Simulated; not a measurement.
System: Np¹⁴⁺ (Z = 93, 79 electrons), configuration [Xe] 4f14 5d10 6s1 (high spin). Method: scalar-relativistic Kohn-Sham, BLYP, spin-polarised, spherical densities, finite nucleus; computed with the in-house radial solver.

```
Z 93
configuration [Xe] 4f14 5d10 6s1 6p0 7s0
relativity scalar-relativistic
functional b88,lyp
spin polarised
nucleus finite rms 5.7436 fm
c 137.035999084
```

Wanted: the radial spin density.

The curve integrates to 1 unpaired electron, held by 6s (+1). Its largest value, 1.31 electrons/bohr, lies near r = 1.2 bohr. Regions of the opposite sign hold 0.0034 electrons in all, from the polarisation of filled shells.

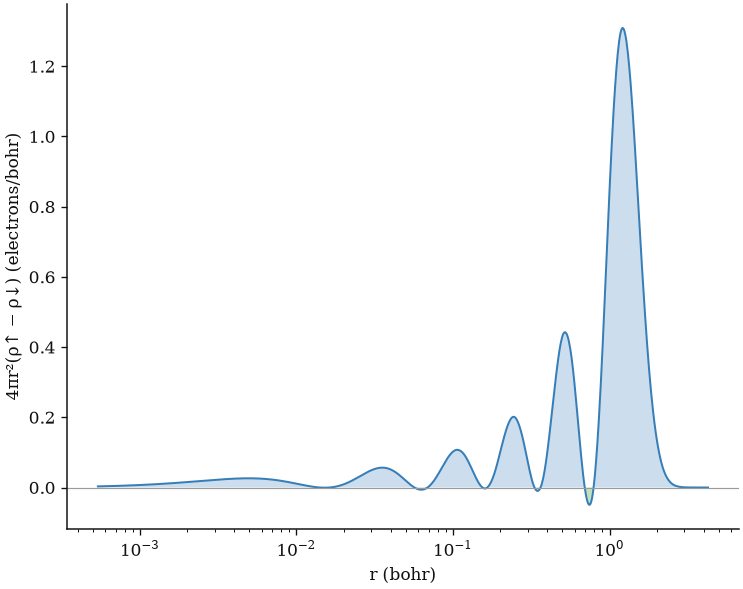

The run behind this took 0.33 s on one thread (processor not recorded).
